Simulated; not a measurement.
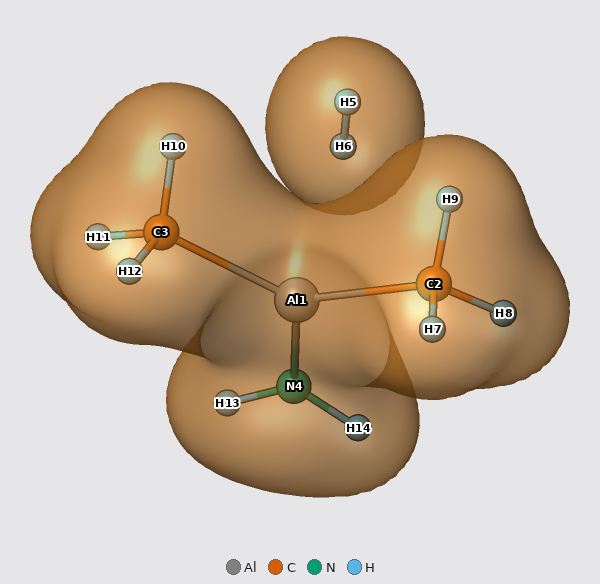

Figure 1: C$_{2}$H$_{8}$AlN···H$_{2}$. Isosurface of the electron density at 0.08 e/Å³ (orange), seen at an oblique angle.

The reactant side of a reaction path; geometry: PBE0-D4/def2-TZVP.

Level of theory: RKS PBE0-D4/def2-TZVPP.

```yaml
atoms:
  - { symbol: Al, position_ang: [0.0451, 0.3858, -0.0204] }
  - { symbol: C, position_ang: [1.6667, -0.0862, 0.9622] }
  - { symbol: C, position_ang: [-0.2209, -0.0157, -1.9141] }
  - { symbol: N, position_ang: [-1.2164, 1.3037, 0.8295] }
  - { symbol: H, position_ang: [-0.8994, -2.2381, 0.5438] }
  - { symbol: H, position_ang: [-1.3666, -1.7395, 0.8515] }
  - { symbol: H, position_ang: [2.5093, 0.5433, 0.6559] }
  - { symbol: H, position_ang: [1.5510, 0.0307, 2.0433] }
  - { symbol: H, position_ang: [1.9664, -1.1214, 0.7703] }
  - { symbol: H, position_ang: [0.0455, -1.0515, -2.1471] }
  - { symbol: H, position_ang: [-1.2544, 0.1410, -2.2350] }
  - { symbol: H, position_ang: [0.4139, 0.6175, -2.5434] }
  - { symbol: H, position_ang: [-2.0722, 1.6319, 0.4123] }
  - { symbol: H, position_ang: [-1.1680, 1.5985, 1.7912] }
```

### How is the density connected at this value?

At this value the surface falls into two separate pieces. It bridges the sampled Al–N (1.78 Å), C–Al (1.95 Å) and H–H (0.75 Å) contacts, where the density stays above the isovalue. It is pinched off along the sampled Al···H (2.70 Å) contacts. On the grid the lowest density along these lines, outside the cores, is 0.05 e/Å³ (Al···H, 2.70 Å), 0.73 e/Å³ (Al–N, 1.78 Å), 0.62 e/Å³ (C–Al, 1.95 Å) and 1.8 e/Å³ (H–H, 0.75 Å).

The PBE0-D4/def2-TZVPP run behind this (14 atoms in its input) took 6 s on 4 threads of Intel Xeon at 2.5 GHz. Command: `dft run in.yaml --threads 4 --pin off --events-out ev --progress --plain --max-ram 9574MiB`. The host was shared, so the time is rough. The program was a development build.
